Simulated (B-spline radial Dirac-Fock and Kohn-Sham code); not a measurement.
Einsteinium in charge state +1 (Es⁺), configuration [Rn] 5f11 7p1, which is not the ground configuration. Level of theory: the impulse approximation on the Dirac–Fock momentum density (average of configuration); calculated with a radial B-spline solver.

Before looking at the plot, say what to expect. Its caption: The total Compton profile J(pz).

J(0) = 11.1 a.u.⁻¹; the profile falls to half at pz ≈ 2.3 a.u. and is 5.94 at 2 a.u. and 3.32 at 4 a.u. Its area over all pz is the number of electrons, 98.

The computed plot:

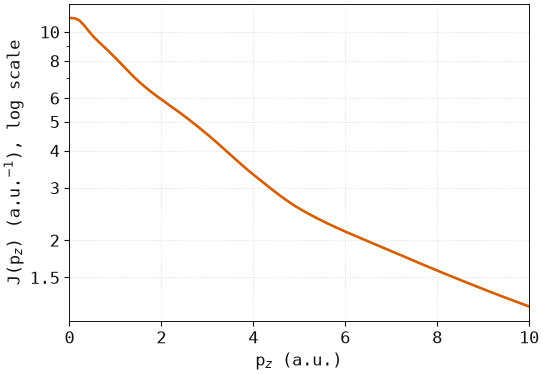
